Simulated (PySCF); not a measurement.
**NMR shielding calculation, with input and output: C5H7B**

System: C5H7B, SMILES BC1C=CC=C1.
Method: GIAO PBE0/pcSseg-1 NMR shielding, non-relativistic, gas phase (PySCF 2.14.0).

The geometry comes from this level: B3LYP-D3(BJ)/def2-SVP. Figures and captions count atoms from 1; the log counts them from 0 in places.

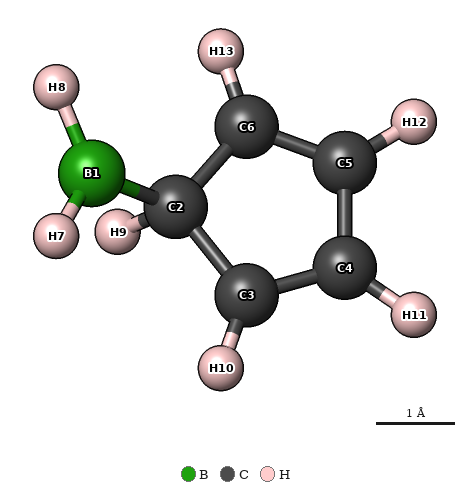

The structure as given in the input (ball-and-stick view, seen at a tilt; atoms are numbered from 1 in the order of the input). Bond lengths as drawn: B–C 1.56 Å, B–H 1.21 Å, C–C 1.35 to 1.50 Å and C–H 1.09 to 1.13 Å.

**The input**
```
{"job": {"kind": "nmr", "xc": "PBE0", "basis": "pcSseg-1", "pop": false}, "charge": 0, "multiplicity": 1}
B      1.996593    -0.280809    -0.111750
C      0.457007    -0.324887    -0.378256
C     -0.259129     0.934512    -0.773111
C     -1.391440     1.040992    -0.037045
C     -1.510147    -0.125995     0.842208
C     -0.450544    -0.946431     0.643872
H      2.685933     0.531577    -0.678086
H      2.516424    -1.126414     0.573863
H      0.549408    -1.006267    -1.270302
H      0.114124     1.639915    -1.515875
H     -2.110030     1.861392    -0.078520
H     -2.329091    -0.292313     1.544235
H     -0.245293    -1.892432     1.145417
```

The first line tells a small driver script what to run in PySCF; the rest is the geometry in Å.

Machine: 1 CPU thread, shared host.

Launch command:
```bash
OMP_NUM_THREADS=1 python <driver script> task.json out
```

**What the program printed**
```
coarse grid: 10856 points
cycle   1  E = -219.1536099592  dE =  7.197e-01  |g| = 3.455e-01  |ddm| = 3.209e+00
cycle   2  E = -219.1491755828  dE =  4.434e-03  |g| = 3.865e-01  |ddm| = 7.472e-01
cycle   3  E = -219.1885792478  dE = -3.940e-02  |g| = 3.723e-02  |ddm| = 3.992e-01
cycle   4  E = -219.1887401868  dE = -1.609e-04  |g| = 2.787e-02  |ddm| = 5.785e-02
cycle   5  E = -219.1889317560  dE = -1.916e-04  |g| = 8.715e-03  |ddm| = 3.165e-02
cycle   6  E = -219.1889512545  dE = -1.950e-05  |g| = 1.347e-03  |ddm| = 8.295e-03
cycle   7  E = -219.1889517322  dE = -4.777e-07  |g| = 1.807e-04  |ddm| = 1.533e-03
final grid: 104856 points
cycle   8  E = -219.2246392964  dE = -2.608e-05  |g| = 6.117e-03  |ddm| = 2.947e-02
cycle   9  E = -219.2246367435  dE =  2.553e-06  |g| = 7.060e-03  |ddm| = 1.279e-02
cycle  10  E = -219.2246498761  dE = -1.313e-05  |g| = 4.307e-04  |ddm| = 6.579e-03
cycle  11  E = -219.2246499252  dE = -4.911e-08  |g| = 9.148e-05  |ddm| = 4.949e-04
cycle  12  E = -219.2246499273  dE = -2.048e-09  |g| = 3.737e-05  |ddm| = 1.197e-04
cycle  13  E = -219.2246499276  dE = -2.840e-10  |g| = 1.739e-05  |ddm| = 4.691e-05
```

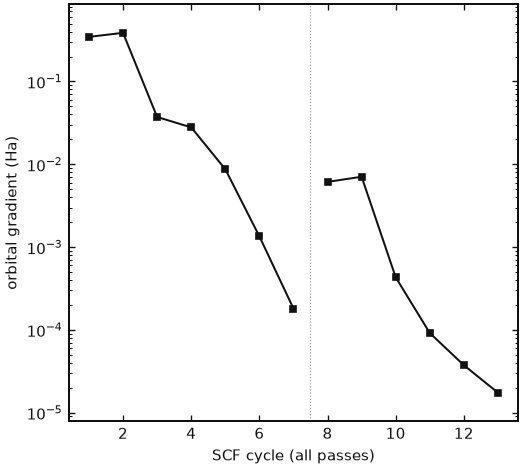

Convergence of the self-consistent field: orbital gradient against the SCF cycle. The dotted line marks the change from a coarse to the final integration grid. The first 7 cycles use a coarse grid, the final grid takes over at cycle 8, and the field converges after 13 cycles in all.

```
converged SCF energy = -219.2246499276

GIAO shielding tensors (ppm)
atom      isotropic    diamagn.    paramagn.     s11        s22        s33       span
  0 B       22.068     190.484    -168.417    -38.679    -21.402    126.283    164.963
  1 C      111.034     251.808    -140.774     82.784    109.803    140.516     57.732
  2 C       42.456     253.254    -210.798    -64.140     46.889    144.619    208.758
  3 C       45.836     253.034    -207.198    -55.673     47.791    145.391    201.064
  4 C       45.832     253.029    -207.197    -55.676     47.787    145.384    201.061
  5 C       42.416     253.244    -210.828    -64.180     46.810    144.619    208.800
  6 H       23.719      28.509      -4.790     18.089     25.767     27.301      9.212
  7 H       23.720      28.514      -4.794     18.087     25.767     27.306      9.219
  8 H       28.147      28.699      -0.553     22.089     28.688     33.664     11.576
  9 H       24.251      31.248      -6.997     23.011     23.843     25.900      2.889
 10 H       24.549      30.382      -5.833     22.947     23.646     27.053      4.107
 11 H       24.548      30.389      -5.841     22.946     23.646     27.051      4.105
 12 H       24.250      31.257      -7.008     23.010     23.842     25.897      2.887
```

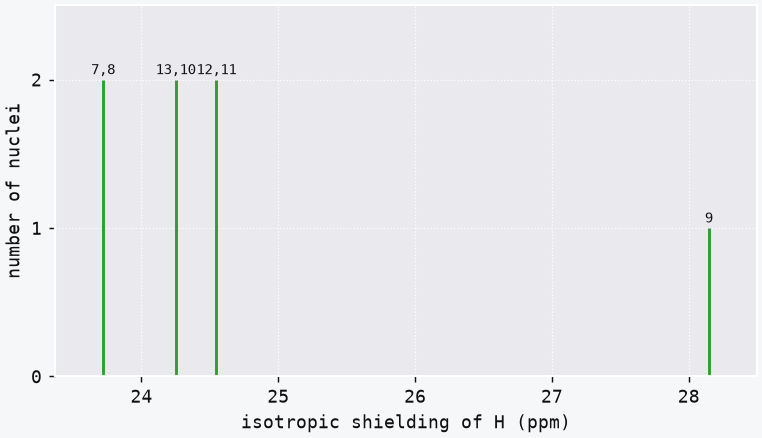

Isotropic shieldings of the hydrogen nuclei in this fixed geometry, labelled by atom number; shielding grows to the right, so chemical shift grows to the left. The least shielded is H7 (23.7 ppm), the most shielded H9 (28.1 ppm).

**Summary**

```csv
quantity,value
outcome,converged
total energy,−219.224650 hartree
HOMO,−6.38 eV
LUMO,−1.42 eV
dipole moment,0.48 D
"isotropic shielding, B",22.1 ppm
"isotropic shielding, C",42.4 to 111.0 ppm
"isotropic shielding, H",23.7 to 28.1 ppm
wall time,16 s
peak memory,0.62 GiB
```

Hardware used: one thread of Intel Xeon Platinum 8488C. The machine was shared with other jobs.
